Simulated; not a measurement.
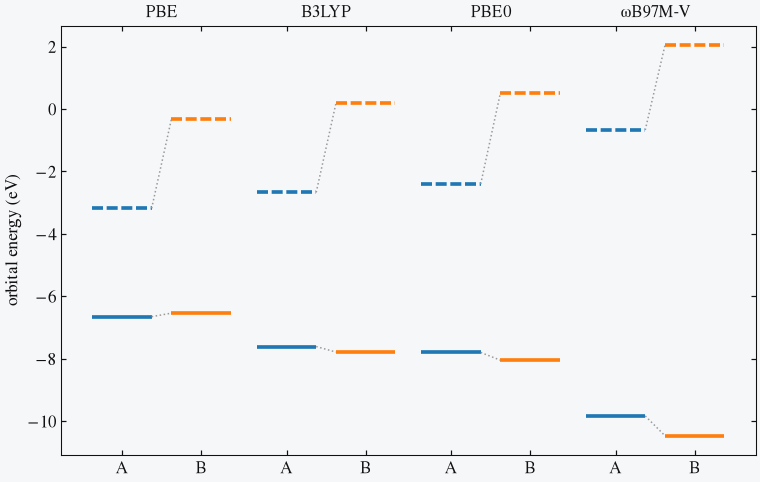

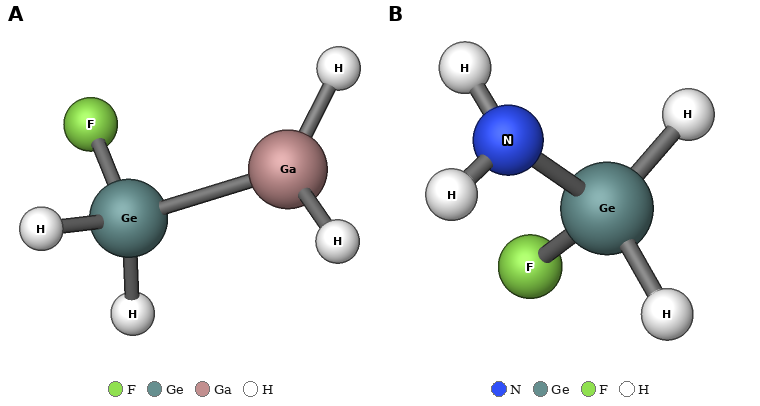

One change: A, GaGeH₄F (SMILES [F][GeH2][GaH2]), becomes B, GeNH₄F (SMILES [NH2][GeH2][F]). GaH₂ on Ge is replaced by NH₂. HOMO (solid) and LUMO (dashed) computed in def2-TZVPP at PBE0-D4/def2-TZVP geometries, both minima by their frequencies, gas phase. Empty levels above zero depend strongly on the basis.

**What does the change do to HOMO and LUMO?**

PBE: the HOMO rises by 0.11 eV, the LUMO rises by 2.86 eV, and the separation goes from 3.47 to 6.21 eV. B3LYP: the HOMO falls by 0.18 eV, the LUMO rises by 2.85 eV, and the separation goes from 4.94 to 7.97 eV. PBE0: the HOMO falls by 0.25 eV, the LUMO rises by 2.92 eV, and the separation goes from 5.40 to 8.57 eV. ωB97M-V: the HOMO falls by 0.63 eV, the LUMO rises by 2.72 eV, and the separation goes from 9.16 to 12.51 eV.

**Do the functionals agree on the effect?**

Not on every direction; the HOMO shift lies between −0.63 and 0.11 eV and the LUMO shift between 2.72 and 2.92 eV, while the separations themselves differ by up to 6.3 eV between functionals.
